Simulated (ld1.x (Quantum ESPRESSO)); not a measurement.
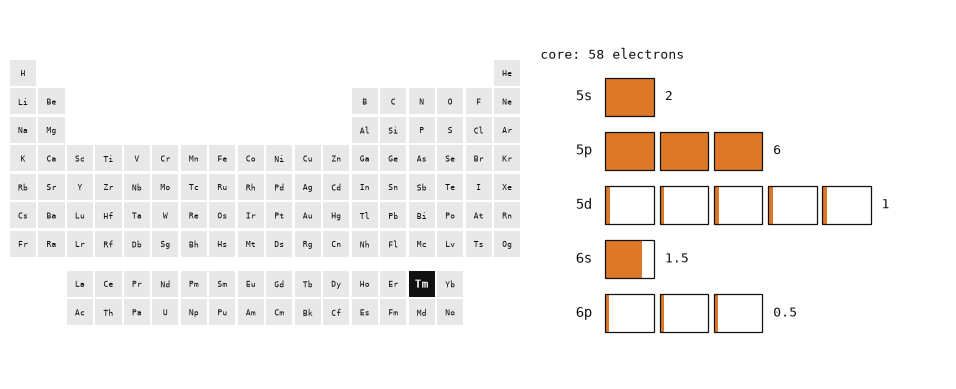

Figure 1. Left, the place of thulium in the periodic table; right, the valence shells of the reference configuration: a box for each of the 2l + 1 orbitals, shaded by the share of the shell that is filled, with the electron count at the right. The shells are those of the unaltered input.

# Pseudopotential generation, with input and output: Tm

- system: thulium (Tm, Z = 69), core [Kr] 4d10 4f12, reference valence 5s2 5p6 5d1 6s1.5 6p0.5, valence charge 11. (This line and the method describe the unaltered input from which the odd one was made.)
- method: RRKJ potential, LDA (PZ), scalar-relativistic, made with ld1.x (Quantum ESPRESSO) 7.5

## Input file
```
 &input
   title='Tm', zed=69., rel=1, dft='PZ', iswitch=3,
   config='[Xe] 4f12 5d1 6s1.5 6p0.5',
   nld=3, rlderiv=2.50, eminld=-6.0, emaxld=5.0, deld=0.02
 /
 &inputp
   pseudotype=2, tm=.false., rho0=0.001, lloc=0,
   nlcc=.false.,
   file_pseudopw='Tm.UPF', file_wfcaegen='ae.wfc', file_wfcncgen='nc.wfc', file_beta='beta', file_chi='chi'
 /
3
5P  2  1   6.00   0.00  1.70  1.70  0.0
5D  3  2   1.00   0.00  2.30  2.30  0.0
5S  1  0   2.00   0.00  0.05  0.05  0.0
 &test
   configts(1)='5s2 5p6 5d1 6s1.5 6p0.5'
 /
```

Hardware: 1 CPU thread, shared host.

Command:
```bash
ld1.x < Tm.in > Tm.out
```

## The program's output
```
     Program LD1 v.7.5
     --------------------------- All-electron run ----------------------------

     Tm
     scalar relativistic calculation

     atomic number is 69.00
     dft =PZ   lsd =0 sic =0 latt =0  beta=0.20 tr2=1.0E-14
     Exchange-correlation= PZ
                           (   1   1   0   0   0   0   0)
     mesh =1269 r(mesh) = 101.07810 a.u. xmin = -7.00 dx = 0.01250
     1 Ry =  13.60569312 eV, c = 137.03599908

     n l     nl                  e(Ry)          e(Ha)          e(eV)
     1 0     1S 1( 2.00)     -4354.5455     -2177.2728    -59246.6103
     2 0     2S 1( 2.00)      -735.2534      -367.6267    -10003.6319
     2 1     2P 1( 6.00)      -649.4877      -324.7439     -8836.7309
     3 0     3S 1( 2.00)      -165.7106       -82.8553     -2254.6081
     3 1     3P 1( 6.00)      -139.7443       -69.8721     -1901.3181
     4 0     4S 1( 2.00)       -33.0909       -16.5454      -450.2245
     4 1     4P 1( 6.00)       -24.5449       -12.2725      -333.9509
     3 2     3D 1(10.00)      -107.6274       -53.8137     -1464.3451
     5 0     5S 1( 2.00)        -4.3017        -2.1508       -58.5273
     5 1     5P 1( 6.00)        -2.2955        -1.1477       -31.2315
     4 2     4D 1(10.00)       -13.1951        -6.5976      -179.5289
     4 3     4F 1(12.00)        -0.7708        -0.3854       -10.4874
     5 2     5D 1( 1.00)        -0.1997        -0.0998        -2.7165
     6 0     6S 1( 1.50)        -0.3739        -0.1869        -5.0871
     6 1     6P 1( 0.50)        -0.1279        -0.0639        -1.7397

     final scf error:  6.3E-15 reached in  28 iterations

     Etot =  -27117.573066 Ry,  -13558.786533 Ha, -368953.377374 eV

     Ekin =   29472.121705 Ry,   14736.060853 Ha,  400988.643608 eV
     Encl =  -66634.956993 Ry,  -33317.478497 Ha, -906614.776113 eV
     Eh   =   10597.814743 Ry,    5298.907371 Ha,  144190.615167 eV
     Exc  =    -552.552521 Ry,    -276.276261 Ha,   -7517.860035 eV

     normalization and overlap integrals

     s(1S/1S) =  1.000000  <r> =   0.0200  <r2> =    0.0005  r(max) =   0.0126
     s(2S/2S) =  1.000000  <r> =   0.0849  <r2> =    0.0085  r(max) =   0.0718
     s(2P/2P) =  1.000000  <r> =   0.0754  <r2> =    0.0069  r(max) =   0.0588
     s(3S/3S) =  1.000000  <r> =   0.2212  <r2> =    0.0559  r(max) =   0.2026
     s(3P/3P) =  1.000000  <r> =   0.2205  <r2> =    0.0563  r(max) =   0.2001
     s(4S/4S) =  1.000000  <r> =   0.4977  <r2> =    0.2797  r(max) =   0.4623
     s(4P/4P) =  1.000000  <r> =   0.5281  <r2> =    0.3174  r(max) =   0.4860
     s(3D/3D) =  1.000000  <r> =   0.2000  <r2> =    0.0469  r(max) =   0.1638
     s(5S/5S) =  1.000000  <r> =   1.2127  <r2> =    1.6570  r(max) =   1.0815
     s(5P/5P) =  1.000000  <r> =   1.4381  <r2> =    2.3572  r(max) =   1.2410
     s(4D/4D) =  1.000000  <r> =   0.5702  <r2> =    0.3775  r(max) =   0.4983
     s(4F/4F) =  1.000000  <r> =   0.7576  <r2> =    0.7625  r(max) =   0.4921
     s(5D/5D) =  1.000000  <r> =   2.7613  <r2> =    9.5664  r(max) =   1.8746
     s(6S/6S) =  1.000000  <r> =   3.6578  <r2> =   15.2494  r(max) =   3.0907
     s(6P/6P) =  1.000000  <r> =   5.2706  <r2> =   32.1007  r(max) =   4.2776

     ------------------------ End of All-electron run ------------------------

     --------------------- Generating NC pseudopotential ---------------------

      Generating local pot.: lloc=0, matching radius rcloc =   0.0500

      Wfc   5P  rcut= 1.718  Estimated cut-off energy=       60.88 Ry
      This function has    0 nodes for 0 < r <    1.718

      Wfc   5D  rcut= 2.318  Estimated cut-off energy=       43.05 Ry
      This function has    0 nodes for 0 < r <    2.318

       Warning: n=1, l=0 expected 0 nodes, found 3
       Setting wfc to zero for this iteration
       (This warning will only be printed once per wavefunction)

       Warning: n=2, l=0 expected 1 nodes, found 4
       Setting wfc to zero for this iteration
       (This warning will only be printed once per wavefunction)

     ------------------- End of pseudopotential generation -------------------

     --------------------------- All-electron run ----------------------------

     Tm
     scalar relativistic calculation

     atomic number is 69.00
     dft =PZ   lsd =0 sic =0 latt =0  beta=0.20 tr2=1.0E-14
     Exchange-correlation= PZ
                           (   1   1   0   0   0   0   0)
     mesh =1269 r(mesh) = 101.07810 a.u. xmin = -7.00 dx = 0.01250
     1 Ry =  13.60569312 eV, c = 137.03599908

     n l     nl                  e(Ry)          e(Ha)          e(eV)
     1 0     1S 1( 2.00)     -4354.5455     -2177.2728    -59246.6103
     2 0     2S 1( 2.00)      -735.2534      -367.6267    -10003.6319
     2 1     2P 1( 6.00)      -649.4877      -324.7439     -8836.7309
     3 0     3S 1( 2.00)      -165.7106       -82.8553     -2254.6081
     3 1     3P 1( 6.00)      -139.7443       -69.8721     -1901.3181
     4 0     4S 1( 2.00)       -33.0909       -16.5454      -450.2245
     4 1     4P 1( 6.00)       -24.5449       -12.2725      -333.9509
     3 2     3D 1(10.00)      -107.6274       -53.8137     -1464.3451
     5 0     5S 1( 2.00)        -4.3017        -2.1508       -58.5273
     5 1     5P 1( 6.00)        -2.2955        -1.1477       -31.2315
     4 2     4D 1(10.00)       -13.1951        -6.5976      -179.5289
     4 3     4F 1(12.00)        -0.7708        -0.3854       -10.4874
     5 2     5D 1( 1.00)        -0.1997        -0.0998        -2.7165
     6 0     6S 1( 1.50)        -0.3739        -0.1869        -5.0871
     6 1     6P 1( 0.50)        -0.1279        -0.0639        -1.7397

     final scf error:  6.3E-15 reached in  28 iterations

     Etot =  -27117.573066 Ry,  -13558.786533 Ha, -368953.377374 eV

     Ekin =   29472.121705 Ry,   14736.060853 Ha,  400988.643608 eV
     Encl =  -66634.956993 Ry,  -33317.478497 Ha, -906614.776113 eV
     Eh   =   10597.814743 Ry,    5298.907371 Ha,  144190.615167 eV
     Exc  =    -552.552521 Ry,    -276.276261 Ha,   -7517.860035 eV

     normalization and overlap integrals

     s(1S/1S) =  1.000000  <r> =   0.0200  <r2> =    0.0005  r(max) =   0.0126
     s(2S/2S) =  1.000000  <r> =   0.0849  <r2> =    0.0085  r(max) =   0.0718
     s(2P/2P) =  1.000000  <r> =   0.0754  <r2> =    0.0069  r(max) =   0.0588
     s(3S/3S) =  1.000000  <r> =   0.2212  <r2> =    0.0559  r(max) =   0.2026
     s(3P/3P) =  1.000000  <r> =   0.2205  <r2> =    0.0563  r(max) =   0.2001
     s(4S/4S) =  1.000000  <r> =   0.4977  <r2> =    0.2797  r(max) =   0.4623
     s(4P/4P) =  1.000000  <r> =   0.5281  <r2> =    0.3174  r(max) =   0.4860
     s(3D/3D) =  1.000000  <r> =   0.2000  <r2> =    0.0469  r(max) =   0.1638
     s(5S/5S) =  1.000000  <r> =   1.2127  <r2> =    1.6570  r(max) =   1.0815
     s(5P/5P) =  1.000000  <r> =   1.4381  <r2> =    2.3572  r(max) =   1.2410
     s(4D/4D) =  1.000000  <r> =   0.5702  <r2> =    0.3775  r(max) =   0.4983
     s(4F/4F) =  1.000000  <r> =   0.7576  <r2> =    0.7625  r(max) =   0.4921
     s(5D/5D) =  1.000000  <r> =   2.7613  <r2> =    9.5664  r(max) =   1.8746
     s(6S/6S) =  1.000000  <r> =   3.6578  <r2> =   15.2494  r(max) =   3.0907
     s(6P/6P) =  1.000000  <r> =   5.2706  <r2> =   32.1007  r(max) =   4.2776

     ------------------------ End of All-electron run ------------------------

     Computing logarithmic derivative in   2.51472

       Warning: n=2, l=1 expected 0 nodes, found 1
       Setting wfc to zero for this iteration
       (This warning will only be printed once per wavefunction)

       Warning: n=3, l=2 expected 0 nodes, found 2
       Setting wfc to zero for this iteration
       (This warning will only be printed once per wavefunction)

       Warning: n=3, l=1 expected 1 nodes, found 3
       Setting wfc to zero for this iteration
       (This warning will only be printed once per wavefunction)

 %%%%%%%%%%%%%%%%%%%%%%%%%%%%%%%%%%%%%%%%%%%%%%%%%%%%%%%%%%%%%%%%%%%%%%%%%%%%%%
     Error in routine run_pseudo (1):
     Errors in PS-KS equation
 %%%%%%%%%%%%%%%%%%%%%%%%%%%%%%%%%%%%%%%%%%%%%%%%%%%%%%%%%%%%%%%%%%%%%%%%%%%%%%

     stopping ...
```

## Outcome

- outcome: ended with an error
- wall time: 0.71 s

## What went wrong

This input holds a deliberate fault: radius of 5S set to 0.05 bohr. The generator stopped with the message “run_pseudo: Errors in PS-KS equation”. In words: the pseudo-atom solver did not find the valence states with the expected number of nodes, which is the usual sign of a ghost state. The open f shell is frozen into the core, so the potential fits one valence alone and carries no f magnetism.
